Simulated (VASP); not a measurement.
# The band structure of 1T-CaI₂ monolayer, by element

1T-CaI₂ monolayer, with a = 4.444 Å in the plane. Calculated in VASP with the PBE functional (a plane-wave cutoff of 350 eV and 9 × 9 × 1 k-points). The size of the dots shows how much of each state lies on each element, as shares of the weight projected on atoms.

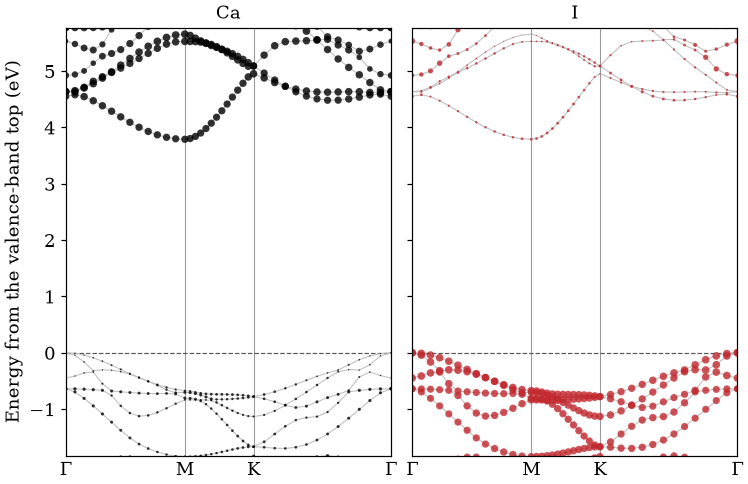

At the valence-band top, at Γ, 98 % of the weight lies on I and 2 % on Ca. At the conduction-band bottom, at M, 88 % of the weight lies on Ca and 12 % on I. Along this path the valence-band top lies at Γ and the conduction-band bottom at M. The gap between them is 3.79 eV and indirect; the smallest vertical gap is 4.43 eV, between M and Γ (about 23 % of the way from M). PBE as a rule gives too small a gap, so the measured one is probably larger. Spin–orbit coupling is left out.

Run time: 29 s on 4 MPI ranks of AMD EPYC 7R43 (Zen 3), shared host (VASP, SCF and bands, PBE+D3(BJ), CaI2, 3 atoms, k-mesh 9×9×1, cutoff 350 eV).
